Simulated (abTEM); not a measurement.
# Diffracted beams against thickness: HfN along [110]

HfN (space group Fm3̄m, No. 225); a = 4.549 Å. A parallel beam of 300 keV electrons enters along [110]; the intensities behind ever thicker crystals come from a multislice simulation (abTEM), averaged over 3 snapshots of vibrating atoms. Each diffracted beam stands for itself alone; its equivalents by symmetry are as strong.

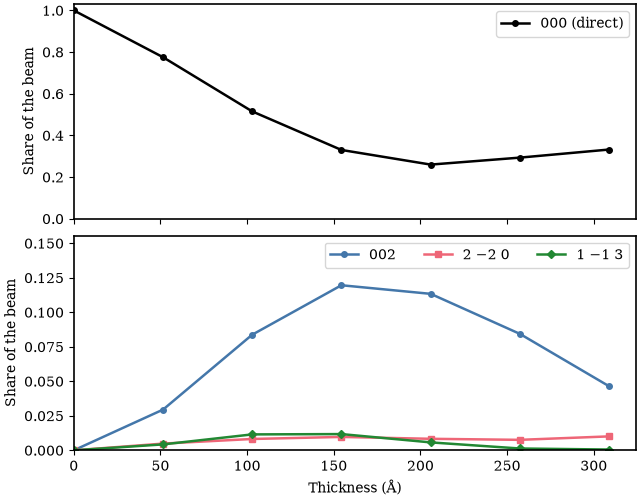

The direct beam weakens to 26 % at 206 Å and stands at 33 % at 309 Å. The strongest diffracted beam, 002, reaches 12.0 % at 154 Å. The potential includes the change by bonding. With free atoms instead, the largest difference among the thicknesses shown is on 000 at 309 Å: 35.5 instead of 33.2 %.

Run time: 38 s on 1 thread of Arm Neoverse V2, shared host (abTEM, diffraction pattern, HfN).
